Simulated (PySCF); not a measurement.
Run report: C2H6B (charge −1), geometry relaxation

System: C2H6B, charge −1, SMILES [BH3-]C=C.
Method: PBE0-D3(BJ)/ma-def2-SVP geometry optimisation, gas phase (PySCF 2.14.0).

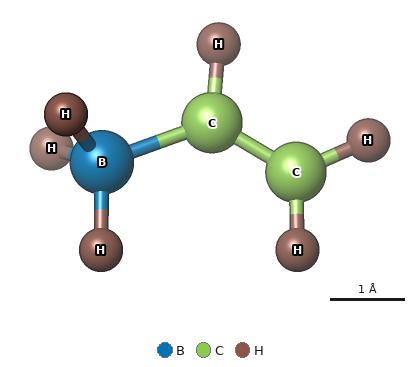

Figure 1. The structure as given in the input (ball-and-stick view, seen at a tilt). Bond lengths as drawn: B–C 1.61 Å, B–H 1.22 to 1.23 Å, C–C 1.32 Å and C–H 1.08 to 1.10 Å.

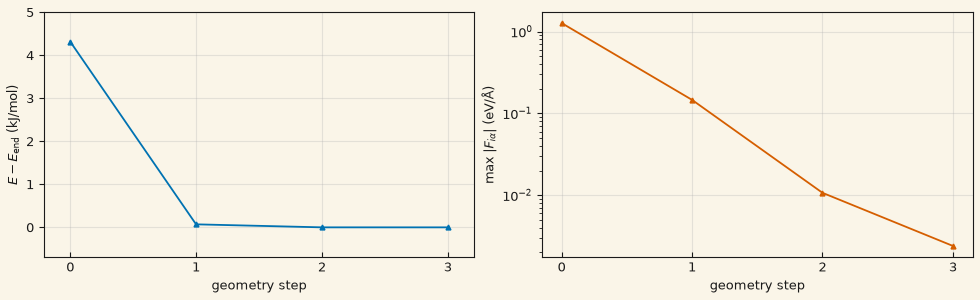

Figure 2. Progress of the relaxation, step by step (steps are counted from 0).

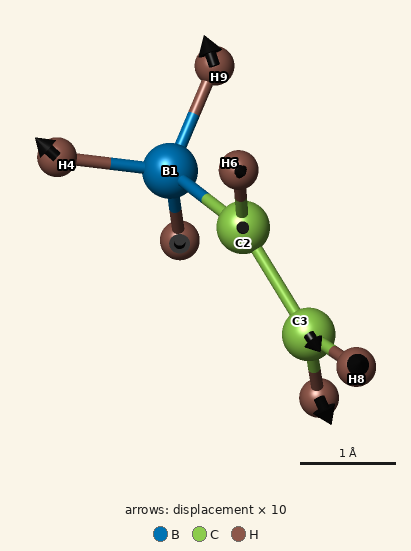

Figure 3. The starting structure with the displacements as black arrows, magnified 10 times (ball-and-stick view, seen at a tilt). The two geometries are laid on each other by the best rigid fit. Over 3 geometry steps the energy falls by 4.32 kJ/mol. Largest force component: 1.3 eV/Å at the start, 0.0024 eV/Å at the end. The largest move after the best rigid fit is that of H9, 0.035 Å. Largest moves by element: H 0.035 Å, C 0.024 Å, B 0.004 Å. Distances before and after: B1–H5 1.223 → 1.249 Å, C2–C3 1.325 → 1.348 Å, B1–H4 1.230 → 1.254 Å, C3–H7 1.083 → 1.099 Å. (Atoms are counted from 1 in the order of the input.)

The input that produced these results follows, with the program's output.

## Input
```
{"job": {"xc": "PBE0", "basis": "ma-def2-SVP", "d3": "d3bj", "grid": 1, "kind": "geom"}, "charge": -1, "multiplicity": 1}
B      1.375457    -0.014432    -0.204753
C     -0.167284    -0.466674    -0.072760
C     -1.247316     0.298779    -0.019819
H      1.998448    -0.447958     0.763385
H      1.492622     1.201824    -0.256337
H     -0.352711    -1.547090    -0.020349
H     -1.174787     1.378721    -0.063916
H     -2.270591    -0.079867     0.070225
H      1.847942    -0.517523    -1.222898
```

The first line tells a small driver script what to run in PySCF; the rest is the geometry in Å.

Run as:
```bash
OMP_NUM_THREADS=1 python <driver script> task.json out
```

## The program's output
```
step   0  E = -104.45028287  max force = 0.024717
step   1  E = -104.45190060  max force = 0.002844
step   2  E = -104.45192730  max force = 0.000208
step   3  E = -104.45192744  max force = 0.000046
optimisation converged
```

## Trajectory as extended XYZ (Å, eV, eV/Å), 4 frames, from step=0 to step=3
```
9
Properties=species:S:1:pos:R:3:forces:R:3 step=0 energy=-2842.23697
B     1.3755   -0.0144   -0.2047   -0.5166  -0.2043   0.0480
C    -0.1673   -0.4667   -0.0728    1.2710  -0.3421  -0.0869
C    -1.2473    0.2988   -0.0198   -1.0926   0.3547   0.0723
H     1.9985   -0.4480    0.7634    0.2819  -0.1886   0.3108
H     1.4926    1.2018   -0.2563    0.0201   0.5267  -0.0197
H    -0.3527   -1.5471   -0.0204   -0.1054  -0.3323   0.0205
H    -1.1748    1.3787   -0.0639    0.1236   0.5912  -0.0304
H    -2.2706   -0.0799    0.0702   -0.2168  -0.1929   0.0231
H     1.8479   -0.5175   -1.2229    0.2348  -0.2124  -0.3378
9
Properties=species:S:1:pos:R:3:forces:R:3 step=1 energy=-2842.28099
B     1.3754   -0.0270   -0.2056    0.1463   0.0675  -0.0145
C    -0.1630   -0.4566   -0.0742   -0.0869  -0.0874   0.0086
C    -1.2668    0.3155   -0.0174    0.0479   0.0691  -0.0048
H     2.0231   -0.4766    0.7739   -0.0364   0.0101  -0.0589
H     1.5095    1.2176   -0.2596   -0.0112  -0.0588   0.0033
H    -0.3720   -1.5449   -0.0202    0.0097   0.0340  -0.0022
H    -1.1869    1.4118   -0.0619   -0.0008  -0.0231   0.0014
H    -2.2850   -0.0890    0.0741   -0.0414  -0.0258   0.0042
H     1.8708   -0.5473   -1.2375   -0.0270   0.0145   0.0628
9
Properties=species:S:1:pos:R:3:forces:R:3 step=2 energy=-2842.28171
B     1.3784   -0.0251   -0.2070   -0.0090   0.0032   0.0004
C    -0.1642   -0.4580   -0.0742    0.0044   0.0084  -0.0020
C    -1.2666    0.3164   -0.0158   -0.0041  -0.0076   0.0019
H     2.0230   -0.4768    0.7689   -0.0007  -0.0023  -0.0041
H     1.5094    1.2163   -0.2603   -0.0011  -0.0018   0.0005
H    -0.3725   -1.5451   -0.0211   -0.0007  -0.0003  -0.0001
H    -1.1861    1.4120   -0.0595    0.0008  -0.0036   0.0005
H    -2.2864   -0.0891    0.0765    0.0107   0.0058  -0.0009
H     1.8704   -0.5468   -1.2354   -0.0003  -0.0018   0.0038
9
Properties=species:S:1:pos:R:3:forces:R:3 step=3 energy=-2842.28172
B     1.3779   -0.0260   -0.2081   -0.0019   0.0002   0.0002
C    -0.1644   -0.4575   -0.0744   -0.0008   0.0004  -0.0013
C    -1.2660    0.3176   -0.0144    0.0024   0.0003   0.0010
H     2.0228   -0.4790    0.7669    0.0005  -0.0012  -0.0004
H     1.5099    1.2152   -0.2610    0.0004   0.0014   0.0002
H    -0.3736   -1.5445   -0.0219   -0.0001  -0.0001  -0.0001
H    -1.1844    1.4130   -0.0573    0.0004  -0.0001   0.0003
H    -2.2858   -0.0867    0.0785   -0.0011   0.0000   0.0002
H     1.8691   -0.5483   -1.2364    0.0001  -0.0010  -0.0002
```

## Results in brief

- outcome: converged
- total energy: −104.451927 hartree
- point group: Cs
- hardware: 1 CPU thread, shared host
- wall time: 4.5 s
- peak memory: 0.46 GiB

Hardware: one thread of Arm Neoverse V2. The machine was shared with other jobs.
